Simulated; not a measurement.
# Calculations on GeH$_{5}$Cl

Part 1: Relaxation

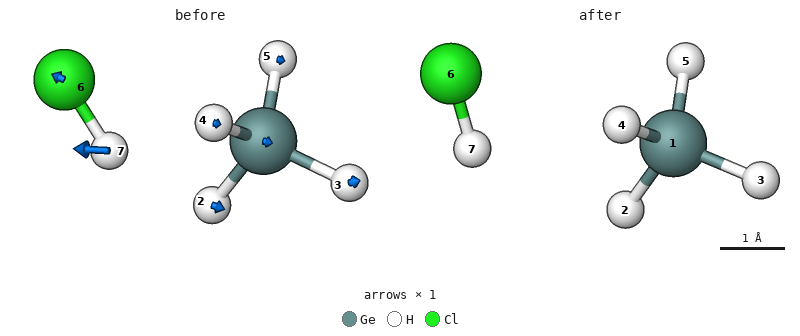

The structure of GeH$_{5}$Cl before (left) and after (right) a relaxation, at one scale. The blue arrows give the displacements, at their true length.

The picture is a ball-and-stick view, seen at a tilt.

The run was meant to prepare an end point of a later path (reaction) calculation, from a guessed geometry; whether the relaxed structure still is that end point isn't judged here.

Method: RKS PBE0/def2-SVP. Settings: no spin polarisation; force threshold 0.03 eV/Å; at most 50 steps.

> Describe what moved and what it gained.

After 10 accepted moves (13 points after the start) the energy has fallen by 0.079 eV. Largest force component: 1.1 eV/Å at the start, 0.0095 eV/Å at the end. The line search rejected the trial steps at points 3, 7, 10 of the run, counted from 0. The forces were under the threshold at step 5 (counted from 0), but the run went on from there. The atom that moves furthest after the best rigid fit is H7 (0.64 Å). Largest moves by element: H 0.64 Å, Cl 0.24 Å, Ge 0.17 Å. Near-neighbour distances that change, for instance: Ge1–Cl6 3.427 → 3.831 Å, Cl6–H7 1.331 → 1.286 Å, Ge1–H2 1.549 → 1.540 Å. Cost: 31 s on 1 thread of Arm Neoverse V1 (shared host), peak memory 0.15 GiB.

Part 2: Relaxation

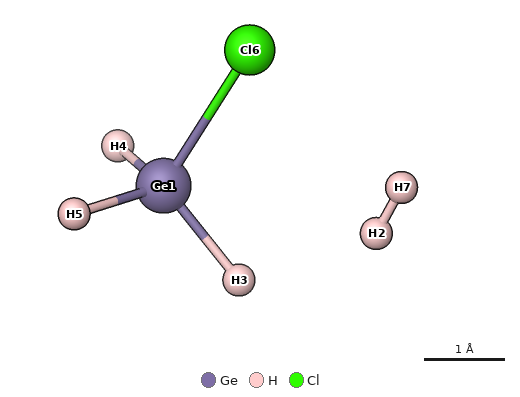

This is the input geometry for a relaxation of GeH₅Cl. The picture is a ball-and-stick view, seen at a tilt.

The run was meant to prepare an end point of a later path (reaction) calculation, from a guessed geometry; whether the relaxed structure still is that end point isn't judged here.

Theory: RKS PBE0/def2-SVP.

The input:
```yaml
crystal:
  periodic: [false, false, false]
  atoms:
    - { symbol: Ge, position_ang: [-0.487117, 0.0, -0.437773] }
    - { symbol: H, position_ang: [0.187159, 0.0, 2.2452] }
    - { symbol: H, position_ang: [0.782528, 0.0, 0.415283] }
    - { symbol: H, position_ang: [-0.577061, 1.264778, -1.302463] }
    - { symbol: H, position_ang: [-0.577061, -1.264778, -1.302463] }
    - { symbol: Cl, position_ang: [-2.278178, 0.0, 0.842671] }
    - { symbol: H, position_ang: [-0.42037, 0.0, 2.627945] }
basis:
  gaussian: { orbitals: def2-SVP }
hamiltonian:
  xc: pbe0
relax:
  f_tol: 0.03
  max_steps: 50
```

Launched with:
```bash
dft run input.yaml --threads 1 --pin off --max-ram 2048MiB --backend cpu --events-out ev --progress --plain --runs-dir out
```

Predict the outcome.

The largest move after the best rigid fit is that of H2, 1.23 Å. By element the largest moves are H 1.23 Å, Ge 0.35 Å, Cl 0.22 Å. Some distances before and after: H2–H7 0.718 → 0.763 Å, Ge1–Cl6 2.202 → 2.170 Å, Ge1–H3 1.530 → 1.534 Å. Bond angles that change, for instance: H3–Ge1–Cl6 110.5° → 107.0°. The energy falls by 6.28 kcal/mol in 10 accepted moves (11 points after the start). Largest force component: 1.6 eV/Å at the start, 0.02 eV/Å at the end. The line search rejected the trial step at point 7 of the run, counted from 0. The forces were under the threshold at step 6 (counted from 0), but the run went on from there. Cost: 29 s on 1 thread of Arm Neoverse V1, with other jobs on the host, peak memory 0.17 GiB.

Final geometry:

```xyz
7

Ge   -0.5360    0.0000   -0.7802
H     0.2484    0.0000    3.4756
H     0.7694    0.0000    0.0259
H    -0.6793    1.2690   -1.6305
H    -0.6793   -1.2690   -1.6305
Cl   -2.1659    0.0000    0.6523
H    -0.3274    0.0000    2.9757
```

The end point in the same view:

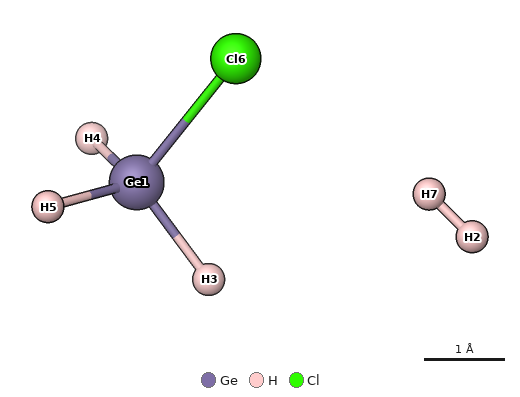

Part 3: Path

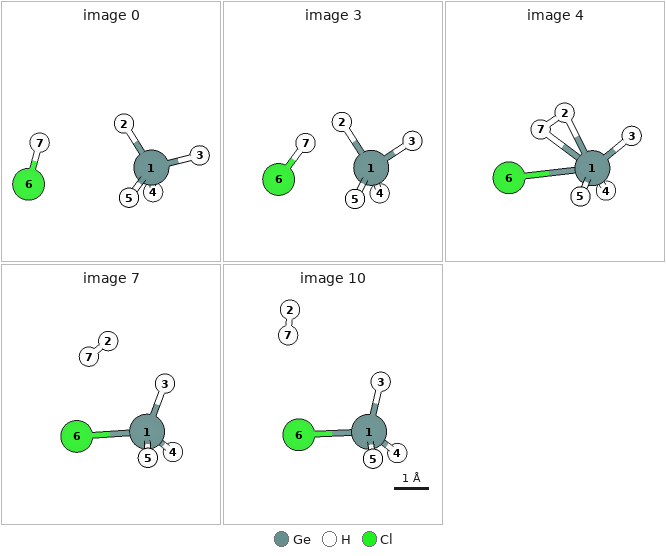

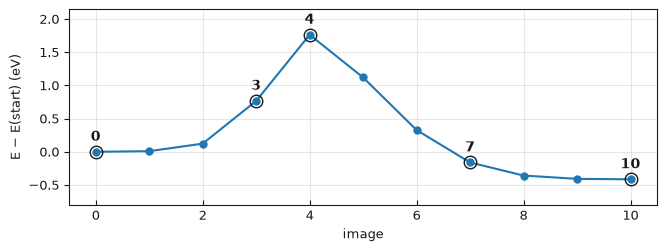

A nudged-elastic-band calculation for GeH5Cl, made up at the start of GeH4 and HCl. Images are numbered from 0 (start) to 10 (end). A ball-and-stick model, seen at a tilt.

All numbers below come from RKS PBE0/def2-SVP. Set-up: 9 movable images; climbing image; force threshold 0.03 eV/Å; iteration limit 60; starting path through a guess of the saddle point.

Question: Read off the barrier and say what moves.

Answer: Breaking: Cl6–H7 (1.29 → 1.75 at the top → 2.96 Å), Ge1–H2 (1.54 → 1.84 at the top → 4.33 Å). Forming: Ge1–Cl6 (3.83 → 2.60 at the top → 2.17 Å), H2–H7 (2.68 → 0.90 at the top → 0.76 Å). The energy climbs by 1.76 eV to image 4 and then falls by 2.18 eV, so the end point sits at −0.41 eV. The band converged in 11 iterations. The largest component of the band force went from 6 to 0.022 eV/Å. The climbing image converged on the top of the path. Its vibrational analysis gives 2 imaginary modes over 30i cm⁻¹, so it isn't confirmed as a transition state.

Limits of the set-up: the start holds two separate molecules, 2.7 Å apart at their closest, whose relative position is a soft coordinate and is computed without a dispersion correction.
